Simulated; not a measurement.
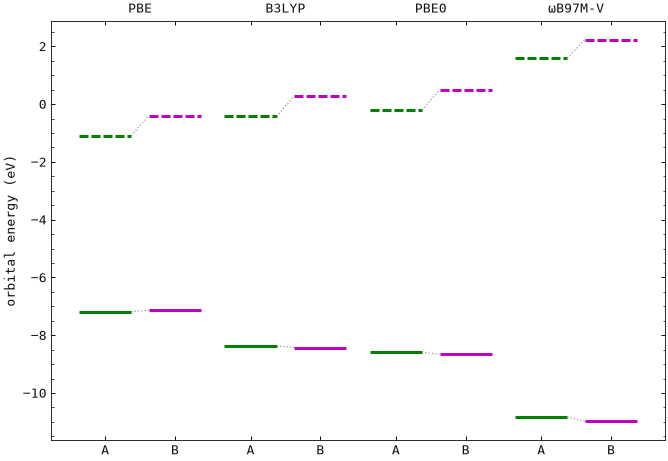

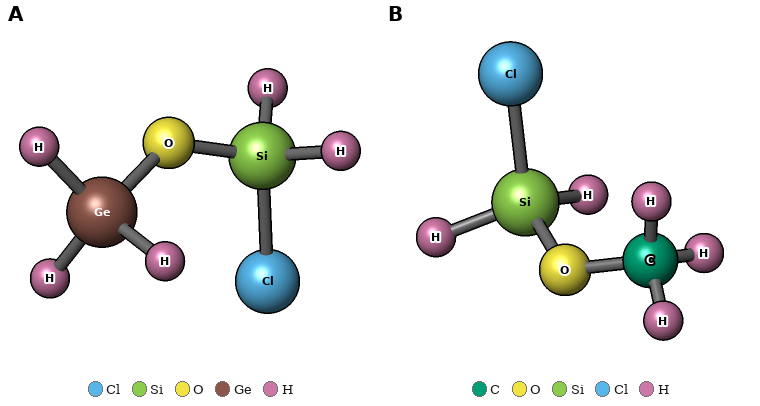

One change: A, GeSiH₅OCl (SMILES Cl[SiH2][O][GeH3]), becomes B, CH₅ClOSi (SMILES CO[SiH2]Cl). GeH₃ on O is replaced by CH₃. HOMO (solid) and LUMO (dashed) computed in def2-TZVPP at PBE0-D4/def2-TZVP geometries, both minima by their frequencies, gas phase. Empty levels above zero depend strongly on the basis.

What does the change do to HOMO and LUMO?

PBE: the HOMO rises by 0.05 eV, the LUMO rises by 0.69 eV, and the separation goes from 6.10 to 6.74 eV. B3LYP: the HOMO falls by 0.06 eV, the LUMO rises by 0.70 eV, and the separation goes from 7.94 to 8.71 eV. PBE0: the HOMO falls by 0.08 eV, the LUMO rises by 0.69 eV, and the separation goes from 8.38 to 9.15 eV. ωB97M-V: the HOMO falls by 0.15 eV, the LUMO rises by 0.62 eV, and the separation goes from 12.43 to 13.20 eV.

Do the functionals agree on the effect?

Not on every direction; the HOMO shift lies between −0.15 and 0.05 eV and the LUMO shift between 0.62 and 0.70 eV, while the separations themselves differ by up to 6.5 eV between functionals.

Note: one conformer of each flexible molecule.
